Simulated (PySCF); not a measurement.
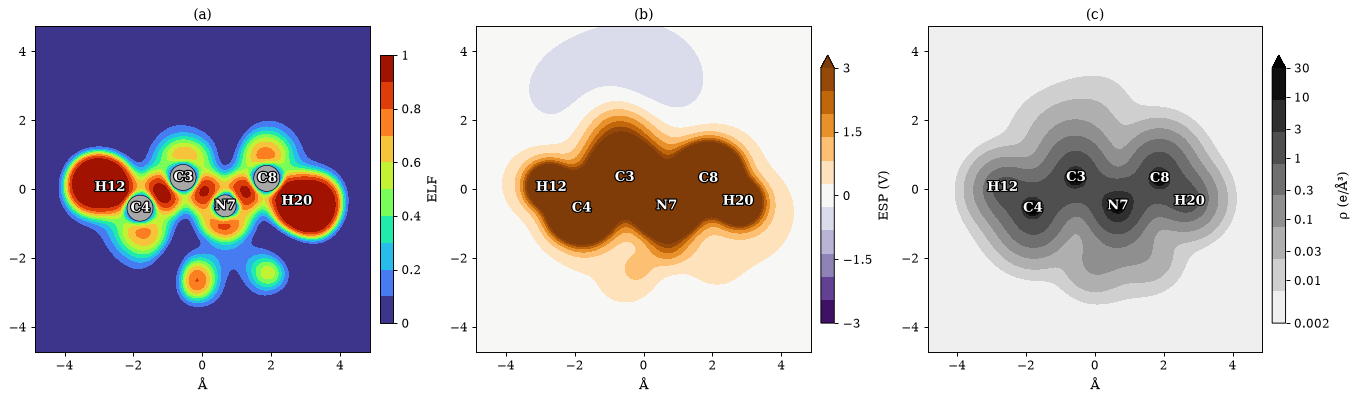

Figure. C7H15NSi. (a) electron localisation function; (b) electrostatic potential; (c) total electron density on the plane of atoms C4, C3 and N7. Grey discs cover the atomic cores in the ELF map.

Geometry: GFN2-xTB.

All numbers below come from PBE0/pcSseg-1, SCF density, gas phase, non-relativistic (PySCF).

```
atom    x (Å)    y (Å)    z (Å)
   C  -0.9451  -1.8357  -2.0222
   C  -0.4831  -1.3050  -1.0521
   C   0.0204  -0.5976   0.1125
   C  -0.0042  -1.5631   1.3063
  Si   1.8681  -0.0947  -0.1919
   C   2.3657   1.1595   1.1385
   N  -0.7727   0.6098   0.4103
   C  -0.8296   1.5277  -0.7086
   C  -2.1149   0.3311   0.8873
   H  -1.3243  -2.3254  -2.8697
   H  -0.9794  -2.0333   1.4197
   H   0.7256  -2.3553   1.1549
   H   0.2416  -1.0289   2.2209
   H   2.6759  -1.3192  -0.0917
   H   2.0699   0.4315  -1.5489
   H   3.3240   1.6111   0.9036
   H   2.4583   0.6825   2.1096
   H   1.6303   1.9526   1.2311
   H   0.1762   1.8082  -1.0145
   H  -1.3532   2.4302  -0.3912
   H  -1.3530   1.1091  -1.5813
   H  -2.6996  -0.2825   0.1853
   H  -2.6338   1.2790   1.0288
   H  -2.0750  -0.1717   1.8509
```

Interpret the plot.

Answer. The section cuts through C, N and H sites. C–N (1.45 Å): ρ at the midpoint is about 1.9 e/Å³; the ELF peaks at about 0.95 between the atoms (a shared electron pair). Outside the dense part of the molecule the potential is most negative (−0.5 V) near H15, which lies off the plane.

The PBE0/pcSseg-1 NMR shielding run behind this (24 atoms in its input) took 2.1 min of wall time on one thread of Arm Neoverse N1, with a peak memory of 1.1 GiB. The host was shared with other jobs, which can slow a run.
